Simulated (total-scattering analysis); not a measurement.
# From S(Q) to G(r): range and window, shown on water and urea

104 atoms of water and urea at 320 K were simulated by ab initio molecular dynamics, DFT, revPBE-D3(BJ), plane waves, PAW, Langevin thermostat, no spin, fixed volume, run in the unnamed code. The density is 1.10 g/cm³, the mean pressure 0.7 GPa. All curves are averages over 1.1 ps. That is long enough for bond lengths and angles, too short for slow changes of the network. It starts from the last frame of a classical run.

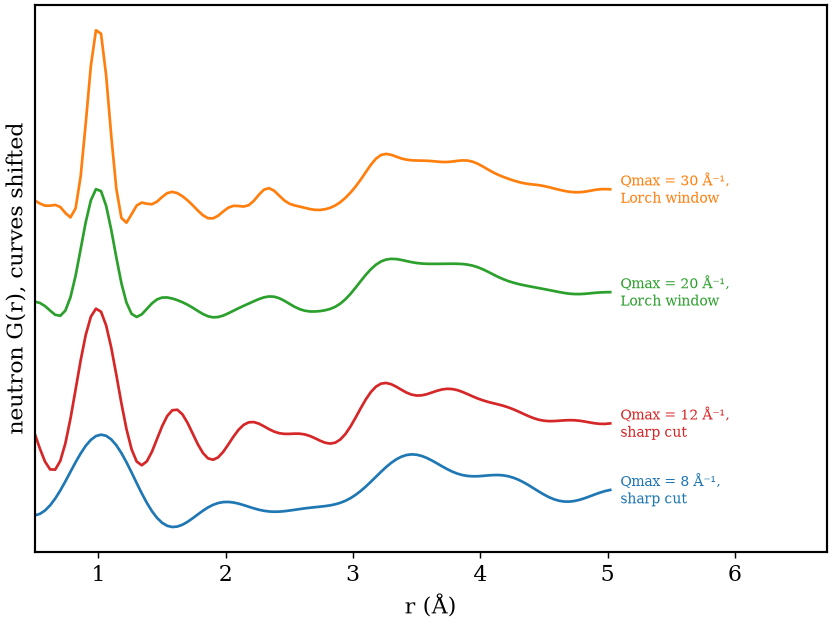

G(r) is the sine transform of Q(S(Q) − 1), and S(Q) is only known up to some Qmax. With a sharp cut and a larger Qmax narrow peaks get sharper: the one at 0.98 Å rises from 1.8 Å⁻² at 8 Å⁻¹ to 3.5 Å⁻² at 12 Å⁻¹.

Cost of the run (unnamed code, dynamics of 1437 steps, revPBE-D3(BJ), H16CN2O7, 104 atoms, k-mesh 1×1×1, cutoff 420 eV): 64 min of wall time on 8 threads of Arm Neoverse V1, shared host.
